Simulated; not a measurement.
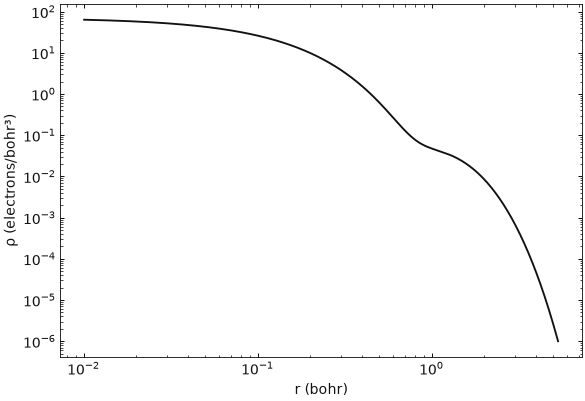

The B²⁺ ion in the configuration [He] 2s1 (high spin). Method: non-relativistic Kohn-Sham, exchange-only LDA, spin-polarised, spherical densities, point nucleus; computed with the in-house radial solver.

```
Z 5
configuration [He] 2s1
relativity non-relativistic
functional lda,
spin polarised
nucleus point
```

The run was one of a batch (task.json lists them), launched with:
```bash
python run_ks.py task.json out
```

The plot shows the electron density ρ(r) on a logarithmic scale.

Q: Read the plot.

Answer: The density falls from 64 electrons/bohr³ at the inner end (r = 0.010 bohr) to 0.001 at r = 2.87 bohr, a common measure of the size of an atom or ion. The highest occupied orbital, 2s up (⟨r⟩ = 1.64 bohr, −31.6 eV), is also the most diffuse and sets the fall-off far out: over the last part drawn ln ρ falls by 2.9 per bohr, against 2√(−2ε) = 3.0 for the pure exponential. At the nucleus d ln ρ/dr is −10 per bohr, near the cusp value −2Z = −10. The steps in the slope mark the shells; the radial density has its minima at 0.92 bohr.

The run behind this took 0.12 s of wall time on one thread of Arm Neoverse N1. The host was shared, so the time is rough.
